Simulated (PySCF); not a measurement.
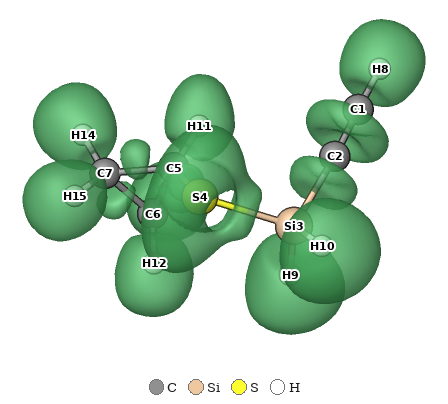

*C5H8SSi (SMILES C#C[SiH2]SC1CC1). Isosurface of the electron localisation function at 0.8 (green), seen at a tilt. Core shells and regions of very low density are left out.*

Geometry: GFN2-xTB.

These are results of PySCF, PBE0/def2-SVPD, SCF density, gas phase, not measurements.

```json
{"atom": "C", "x (Å)": "3.1789", "y (Å)": "0.3285", "z (Å)": "-0.9205"}
{"atom": "C", "x (Å)": "2.5426", "y (Å)": "-0.1069", "z (Å)": "0.0029"}
{"atom": "Si", "x (Å)": "1.4810", "y (Å)": "-0.6967", "z (Å)": "1.3959"}
{"atom": "S", "x (Å)": "-0.1631", "y (Å)": "0.6820", "z (Å)": "1.5890"}
{"atom": "C", "x (Å)": "-0.8229", "y (Å)": "0.5860", "z (Å)": "-0.0834"}
{"atom": "C", "x (Å)": "-1.6776", "y (Å)": "-0.5792", "z (Å)": "-0.4708"}
{"atom": "C", "x (Å)": "-2.2926", "y (Å)": "0.7731", "z (Å)": "-0.2766"}
{"atom": "H", "x (Å)": "3.7533", "y (Å)": "0.6978", "z (Å)": "-1.7215"}
{"atom": "H", "x (Å)": "0.9502", "y (Å)": "-2.0132", "z (Å)": "1.0504"}
{"atom": "H", "x (Å)": "2.1599", "y (Å)": "-0.6178", "z (Å)": "2.6782"}
{"atom": "H", "x (Å)": "-0.1391", "y (Å)": "1.0010", "z (Å)": "-0.8113"}
{"atom": "H", "x (Å)": "-1.8734", "y (Å)": "-1.3310", "z (Å)": "0.2790"}
{"atom": "H", "x (Å)": "-1.5804", "y (Å)": "-0.9720", "z (Å)": "-1.4723"}
{"atom": "H", "x (Å)": "-2.6269", "y (Å)": "1.3267", "z (Å)": "-1.1410"}
{"atom": "H", "x (Å)": "-2.8943", "y (Å)": "0.9295", "z (Å)": "0.6054"}
```

Where are the electrons localised?

Answer. The ELF exceeds this value in four regions between bonded C–C atoms (shared pairs), one region between bonded C–S atoms (shared pairs), one region between bonded C–Si atoms (shared pairs), eight regions around hydrogen nuclei and one region on S in which the atom's valence shell and bonds are merged.

Values along some short contacts:
C–C (1.20 Å): the ELF peaks at about 0.85 between the atoms (a short, multiple covalent bond). C–S (1.80 Å): the ELF peaks at about 0.90 between the atoms, as expected for localised, covalent bonding.

The TDDFT PBE0/def2-SVPD run behind this (15 atoms in its input) needed 38 s (wall time) on one thread of Intel Xeon Platinum 8488C, with a peak memory of 0.85 GiB. The host was shared with other jobs, which can slow a run.
